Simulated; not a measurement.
# SrTiO3 (I4/mcm): bands and screening cutoff converge together

Aim: vary empty bands and screening cutoff apart and together in G0W0 on SrTiO3 (I4/mcm).

Program: an electronic-structure code. Level of theory: G0W0 on PBE, plane waves, PAW; PAW set soft_1. Results are calculated unless marked as measured.

## Step 1: The starting structure

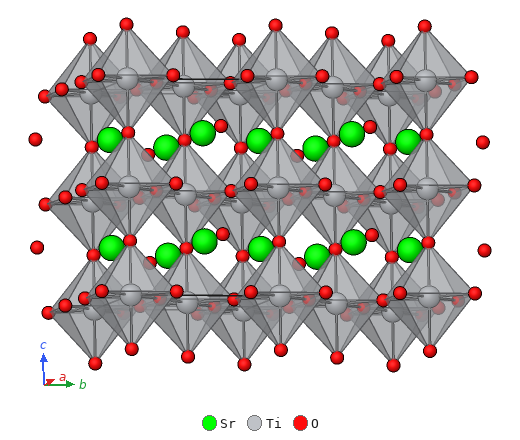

Start, viewed slightly off an axis; strontium green, titanium light grey, oxygen red. 1×2×1 cells are drawn. This picture shows the conventional cell, with its axes. Some periodic images of atoms are drawn too.

Structure file:

```cif
data_structure
_symmetry_space_group_name_H-M 'P 1'
_symmetry_Int_Tables_number 1
_cell_length_a 5.5118
_cell_length_b 5.5118
_cell_length_c 5.5118
_cell_angle_alpha 120.010
_cell_angle_beta 120.010
_cell_angle_gamma 89.983
_cell_volume 118.39
loop_
_atom_site_label
_atom_site_type_symbol
_atom_site_fract_x
_atom_site_fract_y
_atom_site_fract_z
_atom_site_occupancy
Sr1 Sr 0.75000 0.25000 0.50000 1
Sr2 Sr 0.25000 0.75000 0.50000 1
Ti3 Ti 0.00000 0.00000 0.00000 1
Ti4 Ti 0.50000 0.50000 0.00000 1
O5 O 0.25000 0.25000 0.00000 1
O6 O 0.75000 0.75000 0.00000 1
O7 O 0.74510 0.24510 0.99020 1
O8 O 0.24510 0.25490 0.50000 1
O9 O 0.25490 0.75490 0.00980 1
O10 O 0.75490 0.74510 0.50000 1
```

The cell and positions come from the Crystallography Open Database and are kept as given unless a step says otherwise.

## Step 2: 95 empty bands, screening to 50 eV

G0W0 replaces the xc potential by the self-energy, built once from these orbitals. Only a window of levels is corrected, while the sums run over the empty bands that the input names. This step takes PAW set soft_1 files.

input.yaml reads:

```yaml
crystal:
  lattice:
    - [-2.7555, 2.7555, 3.898]
    - [2.7555, -2.7555, 3.898]
    - [2.7555, 2.7555, -3.898]
  atoms:
    - { symbol: Sr, position: [0.75, 0.25, 0.5] }
    - { symbol: Sr, position: [0.25, 0.75, 0.5] }
    - { symbol: Ti, position: [0.0, 0.0, 0.0] }
    - { symbol: Ti, position: [0.5, 0.5, 0.0] }
    - { symbol: O, position: [0.25, 0.25, 0.0] }
    - { symbol: O, position: [0.75, 0.75, 0.0] }
    - { symbol: O, position: [0.7451, 0.2451, 0.9902] }
    - { symbol: O, position: [0.2451, 0.2549, 0.5] }
    - { symbol: O, position: [0.2549, 0.7549, 0.0098] }
    - { symbol: O, position: [0.7549, 0.7451, 0.5] }
kpoints:
  mp_grid: { grid: [4, 4, 4] }
hamiltonian:
  xc: pbe
  pseudopotentials: { kind: paw, paw: { folder: soft_1 } }
scf:
  occupations: { method: fixed }
gw:
  n_empty_bands: 95
  ecut_chi: 50
  qp_bands: [v3, c3]
  qp_kpoints: band_edges
  screening: { model: contour_deformation }
```

Command:

```bash
dft run input.yaml --threads 2 --pin off --max-ram 73728MiB --backend cuda --events-out ev --progress --plain --runs-dir out --devices 1 --max-vram 13GiB
```

Numbers of over 12 decimals in the logs are rounded to 6 here.

The program printed:

```text
GPUs: using 1 of 1 available (devices: 1).
Engine: dft, x86_64-unknown-linux-gnu
Pseudopotentials: kind: paw
Pseudopotential: Sr, paw, valence charge 10, recommended cutoff 420 eV (normal), soft_1/Sr.paw
Pseudopotential: Ti, paw, valence charge 12, recommended cutoff 420 eV (normal), soft_1/Ti.paw
Pseudopotential: O, paw, valence charge 6, recommended cutoff 420 eV (normal), soft_1/O.paw
Functional definition: PBE
  parameter kappa = 0.804
  parameter beta = 0.066725
  exchange = pbe_x(kappa = kappa, mu = beta*pi^2/3)
  correlation = pbe_c(beta = beta)
device memory: the entry about to start is reckoned to put 1.9 GiB on a device that reports 56.8 GiB free (of which the cap on the GPU budget leaves the run 13.0 GiB)
GPU FFT provider: cuFFT
GPU libraries: cuBLAS 13.8.2, cuFFT 12.4.0, cuSOLVER 12.3.4
Crystal: 10 atoms, lattice volume = 118.387 Å³
Basis set: ecut = 420 eV, 2277 PW (Γ)
Bands: 50, of which v1, the nominal top of the filled ones, is band 40 counted from 1 (39 counted from 0)
Symmetry: 16 space group operations
Space group: I4/mcm (ITA 140), of the structure as read, at distance tolerance 4.9e-5 Å
k-points: 13 of 64
Non-local potential: Sr, projectors of the file, l = 0: 3, l = 1: 2, l = 2: 2
Non-local potential: Ti, projectors of the file, l = 0: 3, l = 1: 2, l = 2: 3, l = 3: 1
Non-local potential: O, projectors of the file, l = 0: 2, l = 1: 2, l = 2: 1
PAW form: soft (Blöchl's): semilocal exchange-correlation on the pseudo side does not see the compensation charge
PAW one-centre angular grid: Sr, 110 points (default); XC on 64 Gauss nodes
PAW one-centre angular grid: Ti, 590 points (default); XC on 64 Gauss nodes
PAW one-centre angular grid: O, 110 points (default); XC on 64 Gauss nodes
Initial density: superposition of atomic densities (chi_scale 0.1, normalization cell, long waves kept (reshape's long-wave potential 0.00 eV rms))
Initial wavefunctions: pseudopotential atomic-orbital guess
GPU buffer pool allocated for 64000 grid points (all kernels)
GPU transforms: local potential and band sums: pruned to the plane-wave sphere, on 40×40×40
Functional: x = pbe(κ = 0.804, μ = 0.219515), c = pbe(β = 0.066725)
SCF iter   1: F=—  HF=-15509.246466 eV  |F-HF|=—  |Δ(HF+E_count)|=         —  Δρ=4.98e-2  dr2=2.85e0  ethr=3.10e-3  ⟨swp⟩=4.8  Hψ=2375  notcnv=0  defer=69
preconditioner: auto → Resta (q_TF=auto, 2.556 Å⁻¹)  ε∞=5.2  [insulator: Δε(μ)=2.242 eV  Ē_g=12.882 eV  n_scr=26 (ndim 8)  ℏωp=26.4 eV  f_vac=0.000  ε∞_Penn≈5.2]
SCF iter   2: F=—  HF=-15508.985245 eV  |F-HF|=—  |Δ(HF+E_count)|=   2.61e-1  Δρ=2.76e-2  dr2=7.77e-1  ethr=3.10e-3  ⟨swp⟩=2.7  Hψ=873  notcnv=0  defer=52
SCF iter   3: F=—  HF=-15508.993691 eV  |F-HF|=—  |Δ(HF+E_count)|=   8.45e-3  Δρ=1.64e-2  dr2=3.17e-1  ethr=9.71e-4  ⟨swp⟩=2.5  Hψ=1168  notcnv=0  defer=79
SCF iter   4: F=—  HF=-15508.964697 eV  |F-HF|=—  |Δ(HF+E_count)|=   2.90e-2  Δρ=5.52e-3  dr2=2.51e-2  ethr=3.96e-4  ⟨swp⟩=2.7  Hψ=1018  notcnv=0  defer=92
SCF iter   5: F=—  HF=-15508.972012 eV  |F-HF|=—  |Δ(HF+E_count)|=   7.32e-3  Δρ=1.38e-3  dr2=1.68e-3  ethr=3.14e-5  ⟨swp⟩=2.5  Hψ=1106  notcnv=0  defer=88
SCF iter   6: F=—  HF=-15508.973321 eV  |F-HF|=—  |Δ(HF+E_count)|=   1.31e-3  Δρ=2.96e-4  dr2=9.25e-5  ethr=2.10e-6  ⟨swp⟩=2.2  Hψ=1072  notcnv=0  defer=97
SCF iter   7: F=—  HF=-15508.973475 eV  |F-HF|=—  |Δ(HF+E_count)|=   1.54e-4  Δρ=1.13e-4  dr2=1.66e-5  ethr=1.16e-7  ⟨swp⟩=2.0  Hψ=1089  notcnv=0  defer=54
SCF iter   8: F=—  HF=-15508.973478 eV  |F-HF|=—  |Δ(HF+E_count)|=   2.39e-6  Δρ=7.50e-5  dr2=5.49e-6  ethr=2.08e-8  ⟨swp⟩=2.0  Hψ=991  notcnv=0  defer=51
SCF iter   9: F=—  HF=-15508.973477 eV  |F-HF|=—  |Δ(HF+E_count)|=   6.70e-7  Δρ=1.71e-5  dr2=3.19e-7  ethr=6.87e-9  ⟨swp⟩=2.0  Hψ=969  notcnv=0  defer=51
SCF iter  10: F=-15508.973477 eV  HF=-15508.973477 eV  |F-HF|=9.86e-10  |Δ(HF+E_count)|=   4.44e-8  Δρ=2.51e-6  dr2=5.85e-9  ethr=1.25e-10  ⟨swp⟩=14.2  Hψ=3135  notcnv=0
[...]
gw.qp_kpoints: band_edges: 11 of 13 stored k-points solved, in 1 pass; an edge of the gap read off the rows below is read off those points alone
    valence top: of the k-points left out ik 10 came nearest to being solved in a further pass, in band 40 (counted from 1, as in the quasiparticle table): it holds the edge there only if its correction is more favourable than any solved in that band by at least 0.522 eV; those differ by 0.084 eV
    conduction bottom: of the k-points left out ik 10 came nearest to being solved in a further pass, in band 41 (counted from 1, as in the quasiparticle table): it holds the edge there only if its correction is more favourable than any solved in that band by at least 1.021 eV; those differ by 0.068 eV
  `?` marks the rows in doubt; gw_qp.tsv's column doubts and the gw_qp event give each row's grounds
    ik  band        ε_KS         Σx   Σc(E_QP)       V_xc       Z   E_QP_lin       E_QP  E_QP is
     0    38     10.0374   -26.0717     5.0794   -21.0095  0.7323    10.0547    10.0547  root
     0    39     10.0434   -26.0828     5.0776   -21.0235  0.7323    10.0616    10.0617  root
     0    40     10.0434   -26.0828     5.0776   -21.0235  0.7323    10.0616    10.0617  root
     0    41     11.9490   -12.6561    -5.8539   -20.2897  0.7490    13.8119    13.7288  root
     0    42     11.9490   -12.6561    -5.8539   -20.2897  0.7490    13.8119    13.7288  root
     0    43     11.9497   -12.6515    -5.8586   -20.2911  0.7490    13.8140    13.7307  root
     1    38      9.4677   -26.1181     4.8708   -21.2874  0.7375     9.5077     9.5077  root
     1    39      9.4679   -26.1193     4.8708   -21.2885  0.7375     9.5078     9.5079  root
     1    40     10.0005   -25.9942     5.0753   -20.9305  0.7319    10.0121    10.0121  root
     1    41     12.0301   -12.8013    -5.9674   -20.5730  0.7459    13.9252    13.8344  root
     1    42     13.0123   -14.2140    -5.8579   -21.8726  0.7275    14.9168    14.8130  root ?
     1    43     13.0135   -14.2168    -5.8581   -21.8761  0.7274    14.9186    14.8146  root ?
     2    38      9.3325   -26.1082     4.9605   -21.1584  0.7360     9.3432     9.3432  root
     2    39      9.3328   -26.1083     4.9607   -21.1583  0.7360     9.3435     9.3435  root
     2    40      9.9577   -25.9039     5.0712   -20.8375  0.7315     9.9626     9.9626  root
     2    41     12.1155   -12.9709    -6.0897   -20.8912  0.7426    14.0455    13.9461  root
     2    42     13.8811   -14.8671    -6.4961   -23.2102  0.7037    15.8817    15.7281  root ?
     2    43     13.8818   -14.8616    -6.4973   -23.2053  0.7036    15.8817    15.7282  root ?
[...]
4    41     12.6418   -13.6665    -5.9928   -21.4778  0.7337    14.5623    14.4602  root ?
     4    42     13.6690   -14.3328    -6.4663   -22.6421  0.7113    15.6512    15.5120  root ?
     4    43     13.6752   -14.3249    -6.4015   -22.5621  0.7121    15.6468    15.5108  root ?
[...]
5    41     13.4478   -13.8374    -6.5481   -22.2337  0.7170    15.4283    15.2961  root ?
     5    42     13.4478   -13.8374    -6.5481   -22.2337  0.7170    15.4283    15.2961  root ?
     5    43     13.4988   -13.7871    -6.4175   -22.0330  0.7181    15.4526    15.3272  root ?
[...]
7    41     13.0770   -14.1980    -6.1030   -22.1356  0.7239    15.0279    14.9116  root ?
     7    42     13.0770   -14.1980    -6.1030   -22.1356  0.7239    15.0279    14.9116  root ?
     7    43     13.8846   -14.8138    -6.5611   -23.2287  0.7033    15.8951    15.7383  root ?
[...]
8    42     13.0115   -14.2129    -5.8577   -21.8713  0.7275    14.9159    14.8122  root ?
[...]
11    40      9.4068   -25.2035     5.0199   -20.1228  0.7262     9.3461     9.3462  root
    11    41     13.0769   -14.1986    -6.1023   -22.1354  0.7239    15.0277    14.9115  root ?
    11    42     13.0786   -14.2017    -6.1020   -22.1385  0.7239    15.0298    14.9135  root ?
    11    43     13.8824   -14.7770    -6.5644   -23.1941  0.7035    15.8910    15.7351  root ?
    12    38      9.3349   -26.1080     4.9607   -21.1584  0.7360     9.3460     9.3460  root
    12    39      9.3349   -26.1080     4.9607   -21.1584  0.7360     9.3460     9.3460  root
    12    40      9.9569   -25.9047     5.0718   -20.8381  0.7315     9.9621     9.9621  root
    12    41     12.1170   -12.9738    -6.0899   -20.8948  0.7425    14.0477    13.9482  root
    12    42     13.8647   -14.8392    -6.5148   -23.2043  0.7040    15.8690    15.7150  root ?
    12    43     13.8647   -14.8392    -6.5148   -23.2043  0.7040    15.8690    15.7150  root ?
[key lines of the parts left out:]
SCF converged after 10 iterations
Free energy (F): -15508.973477 eV
Fermi energy:    10.043385 eV
```

Wall time 15 s (1 × NVIDIA H100 80GB HBM3 (shared by 6 runs) with 2 threads of AMD EPYC 7R13 (Zen 3), shared host); peak memory 1.2 GiB; 17 s of CPU time.

In the SCF lines HF is the Harris–Foulkes energy and dr2 the Hartree energy of the density residual, in eV; the loop may stop once dr2 is under the threshold and the program's other checks hold. Hψ counts applications of the Hamiltonian.

Numbers from this step:

```
bands summed                                 : 135
RPA ε∞ on this mesh (eigenvalues)            : 6.244, 6.244, 6.245
plane waves in the screening matrix          : 113
q-points in the mesh                         : 64
G0W0 gap on the mesh                         : 3.667 eV
k of the valence top                         : 0, 0, 0
k of the conduction bottom                   : 0, 0, 0
starting gap on the mesh                     : 1.906 eV
Z at the valence top                         : 0.7323
Z at the conduction bottom                   : 0.7490
least direct G0W0 gap on the computed points : 3.667 eV
```

The gap on the mesh goes from 1.91 eV to 3.67 eV, a correction of +1.76 eV. Between the two edge states, bare exchange in place of the xc potential would open the gap by 12.69 eV, and correlation takes back 10.93 eV.

## Step 3: 493 empty bands, screening to 50 eV

Edit input.yaml of step 2 so:

```diff
@@ -24,3 +24,3 @@
 gw:
-  n_empty_bands: 95
+  n_empty_bands: 493
   ecut_chi: 50
```

The program printed:

```text
GPUs: using 1 of 1 available (devices: 1).
[...]
GPU FFT provider: cuFFT
GPU libraries: cuBLAS 13.8.2, cuFFT 12.4.0, cuSOLVER 12.3.4
Crystal: 10 atoms, lattice volume = 118.387 Å³
Basis set: ecut = 420 eV, 2277 PW (Γ)
Bands: 50, of which v1, the nominal top of the filled ones, is band 40 counted from 1 (39 counted from 0)
Symmetry: 16 space group operations
[...]
k-points: 13 of 64
[...]
1    39      9.4679   -26.1193     4.6181   -21.2885  0.7379     9.2543     9.2552  root
[...]
12    40      9.9569   -25.9047     4.8285   -20.8381  0.7320     9.7177     9.7188  root
    12    41     12.1170   -12.9738    -6.4123   -20.8948  0.7437    13.6768    13.6258  root
    12    42     13.8647   -14.8392    -6.7958   -23.2043  0.7054    15.5206    15.4340  root
    12    43     13.8647   -14.8392    -6.7958   -23.2043  0.7054    15.5206    15.4340  root
[key lines of the parts left out:]
SCF converged after 10 iterations
Free energy (F): -15508.973477 eV
Fermi energy:    10.043385 eV
```

Elapsed: 40 s, on 1 × NVIDIA H100 80GB HBM3 (shared by 6 runs) with 2 threads; peak memory 1.6 GiB; 57 s of CPU time.

Numbers from this step:

| Quantity | Value |
| --- | --- |
| bands summed | 533 |
| RPA ε∞ on this mesh (eigenvalues) | 6.257, 6.257, 6.257 |
| plane waves in the screening matrix | 113 |
| G0W0 gap on the mesh | 3.580 eV |
| k of the valence top | 0, 0, 0 |
| k of the conduction bottom | 0, 0, 0 |
| starting gap on the mesh | 1.906 eV |
| least direct G0W0 gap on the computed points | 3.580 eV |

Against the run with 4×4×4 mesh, 95 empty bands, screening to 50 eV, PAW set soft_1 files, the gap moves by −0.09 eV.

## Step 4: 268 empty bands, screening to 100 eV

Another rung: the empty bands reach about as high as the screening cutoff, so the two stay in balance.

Edit input.yaml of step 3 so:

```diff
@@ -24,4 +24,4 @@
 gw:
-  n_empty_bands: 493
-  ecut_chi: 50
+  n_empty_bands: 268
+  ecut_chi: 100
   qp_bands: [v3, c3]
```

The program printed:

```text
GPUs: using 1 of 1 available (devices: 1).
[...]
GPU FFT provider: cuFFT
GPU libraries: cuBLAS 13.8.2, cuFFT 12.4.0, cuSOLVER 12.3.4
Crystal: 10 atoms, lattice volume = 118.387 Å³
Basis set: ecut = 420 eV, 2277 PW (Γ)
Bands: 50, of which v1, the nominal top of the filled ones, is band 40 counted from 1 (39 counted from 0)
Symmetry: 16 space group operations
[...]
k-points: 13 of 64
[...]
1    39      9.4679   -26.1193     4.6185   -21.2885  0.7304     9.2547     9.2555  root
[...]
12    40      9.9569   -25.9047     4.8459   -20.8381  0.7227     9.7352     9.7362  root
    12    41     12.1170   -12.9738    -6.5329   -20.8948  0.7363    13.5484    13.5052  root
    12    42     13.8647   -14.8392    -6.9334   -23.2043  0.6958    15.3666    15.2965  root
    12    43     13.8647   -14.8392    -6.9334   -23.2043  0.6958    15.3666    15.2965  root
[key lines of the parts left out:]
SCF converged after 10 iterations
Free energy (F): -15508.973477 eV
Fermi energy:    10.043385 eV
```

Wall time 23 s (1 × NVIDIA H100 80GB HBM3 (shared by 6 runs) with 2 threads); peak memory 1.4 GiB.

The G0W0 gap on the mesh is 3.453 eV.

## Step 5: 1396 empty bands, screening to 100 eV

Edit input.yaml of step 4 so:

```diff
@@ -24,3 +24,3 @@
 gw:
-  n_empty_bands: 268
+  n_empty_bands: 1396
   ecut_chi: 100
```

The program printed:

```text
GPUs: using 1 of 1 available (devices: 1).
[...]
GPU FFT provider: cuFFT
GPU libraries: cuBLAS 13.8.2, cuFFT 12.4.0, cuSOLVER 12.3.4
Crystal: 10 atoms, lattice volume = 118.387 Å³
Basis set: ecut = 420 eV, 2277 PW (Γ)
Bands: 50, of which v1, the nominal top of the filled ones, is band 40 counted from 1 (39 counted from 0)
Symmetry: 16 space group operations
[...]
k-points: 13 of 64
[...]
1    39      9.4679   -26.1193     4.4425   -21.2885  0.7302     9.0766     9.0795  root
[...]
12    40      9.9569   -25.9047     4.6772   -20.8381  0.7225     9.5645     9.5676  root
    12    41     12.1170   -12.9738    -6.7529   -20.8948  0.7362    13.3135    13.2852  root
    12    42     13.8647   -14.8392    -7.1471   -23.2043  0.6957    15.1299    15.0827  root
    12    43     13.8647   -14.8392    -7.1471   -23.2043  0.6957    15.1299    15.0827  root
[key lines of the parts left out:]
SCF converged after 10 iterations
Free energy (F): -15508.973477 eV
Fermi energy:    10.043385 eV
```

Run time: 2.1 min. Hardware: 1 × NVIDIA H100 80GB HBM3 (shared by 6 runs) with 2 threads; peak memory 3.2 GiB; 3.3 min of CPU time.

The G0W0 gap on the mesh is 3.406 eV.

## Step 6: 95 empty bands, screening to 150 eV

Edit input.yaml of step 5 so:

```diff
@@ -24,4 +24,4 @@
 gw:
-  n_empty_bands: 1396
-  ecut_chi: 100
+  n_empty_bands: 95
+  ecut_chi: 150
   qp_bands: [v3, c3]
```

The program printed:

```text
GPUs: using 1 of 1 available (devices: 1).
[...]
GPU FFT provider: cuFFT
GPU libraries: cuBLAS 13.8.2, cuFFT 12.4.0, cuSOLVER 12.3.4
Crystal: 10 atoms, lattice volume = 118.387 Å³
Basis set: ecut = 420 eV, 2277 PW (Γ)
Bands: 50, of which v1, the nominal top of the filled ones, is band 40 counted from 1 (39 counted from 0)
Symmetry: 16 space group operations
[...]
k-points: 13 of 64
[...]
12    39      9.3349   -26.1080     5.0717   -21.1584  0.7259     9.4567     9.4570  root
    12    40      9.9569   -25.9047     5.2128   -20.8381  0.7186    10.1027    10.1031  root
    12    41     12.1170   -12.9738    -6.1115   -20.8948  0.7332    14.0239    13.9266  root
    12    42     13.8647   -14.8392    -6.5703   -23.2043  0.6909    15.8006    15.6596  root ?
    12    43     13.8647   -14.8392    -6.5703   -23.2043  0.6909    15.8006    15.6596  root ?
[key lines of the parts left out:]
SCF converged after 10 iterations
Free energy (F): -15508.973477 eV
Fermi energy:    10.043385 eV
```

Wall time 20 s (1 × NVIDIA H100 80GB HBM3 (shared by 6 runs) with 2 threads); peak memory 1.6 GiB; 23 s of CPU time.

The G0W0 gap on the mesh is 3.514 eV.

(Continued in part 2 of 2.)

[Paths, hosts, dates, memory and timing lines, banners, echoed tables and standing remarks are left out of the program output.]

[Logs are printed without paths, hosts, clocks, repeated set-up lines and the standing remarks that a program may print on its own settings, such as how far it seeks lower states.]

[Runs of the session that timed out or met a known fault of the program may be left out.]

[Cells called generated may have been cut or substituted from an entry of the Crystallography Open Database or the Materials Project.]

[Hosts, paths, dates, database ids (printed as entryN), source tags and the programs' standing remarks are cut or masked in the printed files.]
